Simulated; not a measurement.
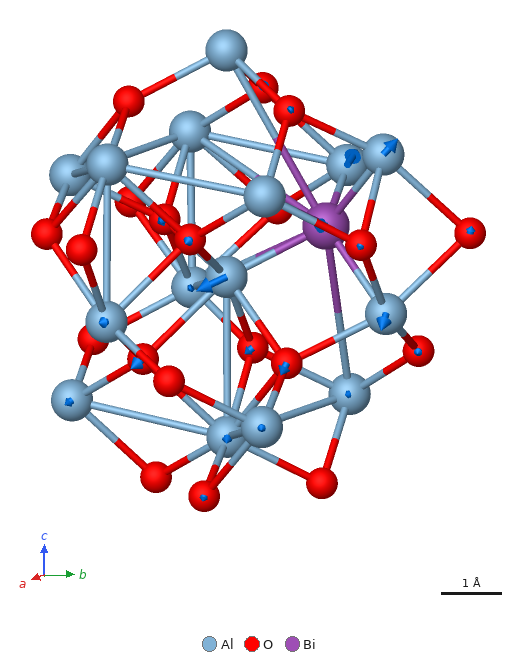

This is a relaxation of a defect cell of composition Al₄₈O₇₁Bi (cell charge +1). The starting structure is drawn; blue arrows show the displacements, at their true length.

Style: ball-and-stick. Shown: the atoms within 4.2 Å of the atom that moves most (axes of the cell of the calculation (origin shifted)), slightly off an axis.

Method: DFT, PBEsol, PAW, plane waves. Settings: plane-wave cutoff 420 eV; k-point mesh 1 × 1 × 1; mesh shifted by (0.25, 0.25, 0.25); collinear spin; atoms relaxed in a fixed cell; force threshold 0.03 eV/Å; at most 80 steps.

Atoms of which element are displaced furthest, and by how much?

Answer. Aluminium: up to 0.57 Å, against 0.31 Å for bismuth.

What happened in the run?

Answer. The energy falls by 17.470 eV per cell of the calculation in 6 geometry steps. The largest force component goes from 21 to 0.011 eV/Å. An Al atom moves most: 0.57 Å along [0 −3 −1]. Largest moves by element: Al 0.57 Å, Bi 0.31 Å, O 0.30 Å. The lattice vectors keep their values. Among the contacts that change: Al–Bi 1.935 → 2.477 Å, Al–Bi 2.005 → 2.477 Å, Al–Bi 1.878 → 2.304 Å, Al–O 1.966 → 2.355 Å. Among the angles between lasting bonds that change: Al–O–Al 95.3° → 108.9°, Al–O–Al 95.2° → 83.3°, Al–O–Al 121.1° → 109.2°. The run took 19 s on 1 × NVIDIA GB300 Max-Q with 8 threads of Arm Neoverse-V2, peak memory 2.3 GiB.

Limits of the set-up: the cell is charged, on a uniform background, and energies carry no finite-size correction.
